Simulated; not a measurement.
Consider (KCl)2(PbTe)1 [001] superlattice, started as rocksalt type, space group I4/mmm.

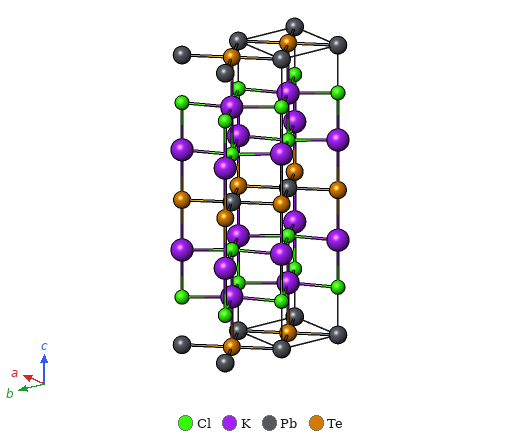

The structure (chlorine green, potassium purple, lead dark grey, tellurium orange). 1×2×1 conventional cells are drawn. Some periodic images of atoms are drawn too.

It takes space group I4/mmm (No. 139, tetragonal). The conventional cell has a = 4.567 Å, b = 4.567 Å, c = 19.704 Å, α = 90.00°, β = 90.00°, γ = 90.00°. Cl has 5 K at 3.20 to 3.23 Å and 1 Pb at 3.24 Å nearest. K has 5 Cl at 3.20 to 3.23 Å and 1 Te at 3.41 Å nearest. Nearest to Pb lie 4 Te at 3.23 Å and 2 Cl at 3.24 Å. Nearest to Te lie 4 Pb at 3.23 Å and 2 K at 3.41 Å. Farther neighbours and most contacts between anions are not listed.

```
Cl K Pb Te
1.0
     3.22907    3.22907    0.00000
    -3.22907    3.22907    0.00000
     3.22907    0.00000    9.85197
Cl K Pb Te
2 2 1 1
Direct
  0.50212 0.49788 0.99576
  0.83121 0.16879 0.33758
  0.99383 0.00617 0.01235
  0.33951 0.66049 0.32099
  0.66667 0.33333 0.66667
  0.16667 0.83333 0.66667
```

Method: DFT PBE, scalar-relativistic, plane waves, PAW. Run with cutoff 420 eV, 8×8×8 k-mesh, fixed occupations. With the field response the log warns that the k mesh is coarse for the force constants too, so the frequencies may not be converged. Spin-orbit coupling is left out, which can matter for the heavy elements here. The starting cell was built on a prototype and not taken from a measurement, so the phase need not exist.

Activity x (w_L - w)^4 (n + 1)/w, 532 nm, 300 K; imaginary modes are left out; the tensors are static ones, while 532 nm light lies above the computed direct gap, where resonance would change the heights; modes without the macroscopic field alone.

Question: Give the Raman spectrum at this level of theory.

6 atoms give 15 optical modes at Γ; symmetry groups them and decides which can show, and 1 distinct line is stronger than 1 % of the strongest. The crystal has an inversion centre, so only even (g) modes are Raman active. The strongest Raman line lies at 120 cm⁻¹ (A1g).

Raman lines, with heights relative to the strongest:

| position (cm⁻¹) | label | relative intensity |
| --- | --- | --- |
| 28 | A2u | 0.0 |
| 38 | Eu | 0.0 |
| 52 | Eg | 0.8 |
| 81 | A2u | 0.0 |
| 115 | Eu | 0.0 |
| 117 | Eg | 0.1 |
| 120 | A1g | 100 |
| 132 | A2u | 0.0 |
| 142 | A1g | 0.6 |

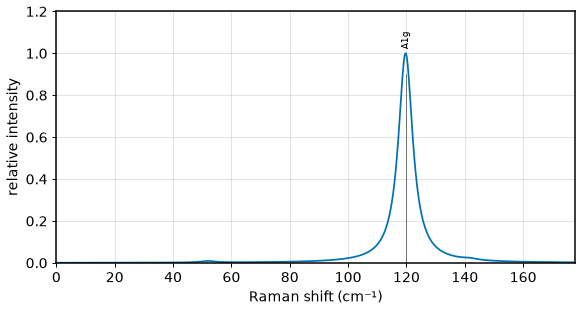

The Raman spectrum, broadened with Lorentzians of width 6 cm⁻¹; bars mark the lines.

Measured cost: 26 min on 8 threads of Intel Xeon Platinum 8488C (Sapphire Rapids), shared host (DFPT phonons and Raman tensors, PBE, K2TePbCl2, 6 atoms, k-mesh 8×8×8, cutoff 420 eV).

[Logs are printed without paths, hosts, clocks, repeated set-up lines and the standing remarks that a program may print on its own settings, such as how far it seeks lower states.]

[Hosts, paths, dates, database ids (printed as entryN), source tags and the programs' standing remarks are cut or masked in the printed files.]
